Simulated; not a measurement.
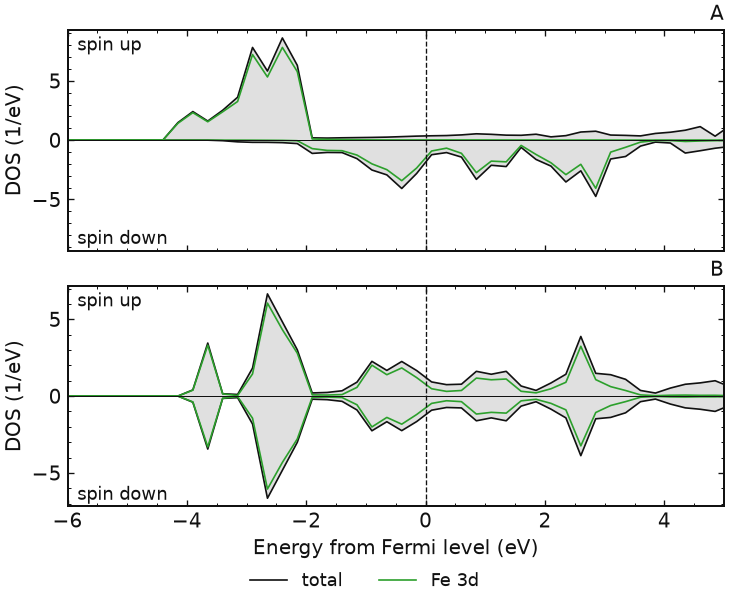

Spin-resolved densities of states of Fe$_{2}$H$_{2}$F$_{3}$, space group P-3m1 (No. 164), 7 atoms in the cell, in two magnetic states on the same cell (spin down negative; each from its own Fermi level). Level of theory: DFT with r2SCAN, PAW plane waves, spin-polarised, 7×7×3 k mesh, 500 eV cutoff.

> Which panel is which state: ferromagnetic and antiferromagnetic?

A is ferromagnetic (net moment 6.0 μB, local moments 6.6 μB in all, metal); B is antiferromagnetic (net moment 0.0 μB, local moments 6.3 μB in all, metal). Unequal spin channels mark a net moment; equal ones mean that moments cancel or are absent.

> Which of these states is lowest in energy?

The ferromagnetic one; the antiferromagnetic state lies 10 meV an atom higher. Other orders weren't compared here.

The structure was built from a prototype or by substitution, so it need not be a known phase.

Time and hardware: of two timed runs behind this (inputs of 7 atoms), the shorter took 3.1 min of wall time and the longer 4.1 min, on one thread (processor not recorded). The program was a development build.
